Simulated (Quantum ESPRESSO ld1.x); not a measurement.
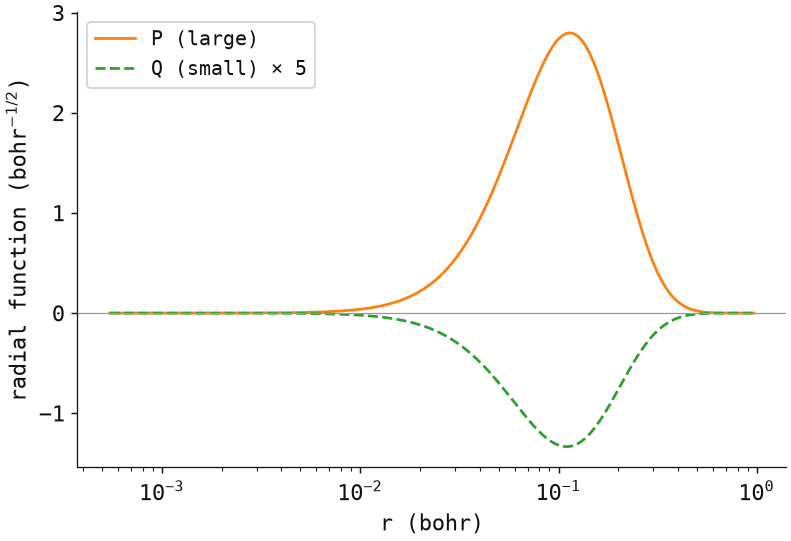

The U⁵⁹⁺ ion; electrons: [Ar] 3d10 4s2 4p3 (open shells shared over both j by 2j + 1). Theory: Dirac Kohn-Sham, PBE, spin-unpolarised, spherical densities, point nucleus (computed with Quantum ESPRESSO ld1.x 7.5).

The plot shows the large and small radial components of one occupied spinor.

Which spinor (n, l, j) is it?

Answer. It is 3d5/2. The spinor has κ = −3: the large component has l = 2 and 0 radial nodes, the small one has l = 3. The small component carries 0.88 % of the norm; ⟨r⟩ = 0.137 bohr and the eigenvalue is −6806 eV. The nodes of P give n − l − 1 and its extent picks the shell; Q has as many nodes as P for κ < 0 and one more for κ > 0.

Time and hardware: the run behind this took 0.69 s of wall time on one thread of Intel Xeon at 2.6 GHz. The host was shared with other jobs.
